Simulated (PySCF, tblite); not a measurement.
**C₆H₁₀O₂: geometry, infrared bands and NMR shifts**

Wanted: the infrared bands and NMR shifts of C₆H₁₀O₂ (`CC1(C(=O)O)CCC1`), by calculation.

Programs: tblite 0.8.0 and PySCF 2.14.0, with density-fitted response routines of our own. Each step states its level of theory. These are calculated values for one molecule in the gas phase, unless marked as measured. Atoms count from 0, in the outputs and in this text.

### 1 Starting geometry

18 atoms, charge 0, multiplicity 1; geometry from: force field or distance geometry start.

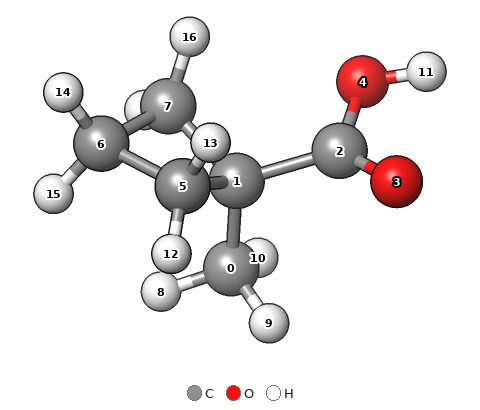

The starting geometry (carbon grey, oxygen red, hydrogen white), atoms numbered; sticks join atoms by distance.

### 2 Optimising the geometry with GFN2-xTB

What the job is given:

```
{"job": {"kind": "relax", "xc": "GFN2-xTB", "basis": "xTB"}, "charge": 0, "multiplicity": 1}
C     -0.209800    -1.566800    -0.627600
C      0.174200    -0.232700     0.019200
C      1.674700    -0.298700     0.543200
O      2.101400    -0.838800     1.534200
O      2.541800     0.345600    -0.261900
C     -0.861700     0.256000     1.088600
C     -1.547800     1.075200    -0.018100
C     -0.225200     1.024000    -0.802900
H     -1.249800    -1.560100    -0.978900
H     -0.119500    -2.393400     0.087100
H      0.421400    -1.776600    -1.490000
H      3.401600     0.211200     0.179100
H     -1.481200    -0.512000     1.570400
H     -0.417500     0.879500     1.879100
H     -1.889200     2.079100     0.277900
H     -2.381700     0.547900    -0.486600
H      0.401900     1.903400    -0.639300
H     -0.342400     0.863600    -1.885100
```

Run with:

```
OMP_NUM_THREADS=1 python probes_run.py task.json out
```

The driver reads the jobs from task.json and runs them one after another.

**Question.** This job is followed by: GFN2-xTB harmonic vibrations, gas phase; GIAO PBE0/pcSseg-1 NMR shielding, non-relativistic, gas phase. What will the session give for the following? strongest single infrared mode (GFN2-xTB); zero-point energy (GFN2-xTB); ¹³C shifts against TMS (PBE0/pcSseg-1, means over atoms taken as alike); ¹H shifts against TMS (PBE0/pcSseg-1, means over atoms taken as alike); ¹⁷O shifts against H2O (PBE0/pcSseg-1); surface potential, least and greatest.

The runs gave:

| quantity | value |
| --- | --- |
| strongest single infrared mode (GFN2-xTB) | 1787 cm⁻¹, 450 km/mol |
| zero-point energy (GFN2-xTB) | 94.6 kcal/mol |
| ¹³C shifts against TMS (PBE0/pcSseg-1, means over atoms taken as alike) | 183.2, 41.7, 30.6, 27.4, 12.9 ppm |
| ¹H shifts against TMS (PBE0/pcSseg-1, means over atoms taken as alike) | 5.86, 2.76, 1.93, 1.84, 1.83, 1.50 ppm |
| ¹⁷O shifts against H2O (PBE0/pcSseg-1) | 435.3, 198.5 ppm |
| surface potential, least and greatest | -1.62 V and 2.30 V |

What this shows: Over 148 steps the energy fell by 0.292 eV; of the close pairs, C1–C2 changed most, 1.591 to 1.510 Å. All 48 modes are real, so the xTB geometry is a minimum. The strongest single mode, at 1787 cm⁻¹, moves mainly C2 and O3. GFN2-xTB is a fitted tight-binding method: band positions and strengths are rough. Its intensities can rank the bands wrongly. At PBE0/pcSseg-1: The widest tensor belongs to O3: span 618 ppm, with a paramagnetic part of -501 ppm.

Wall time with 18 atoms in the input: PBE0/pcSseg-1 NMR shielding in PySCF, 32 s, on one thread of Arm Neoverse V2. Time covers all that its run computed. The hosts were shared, so times are rough.
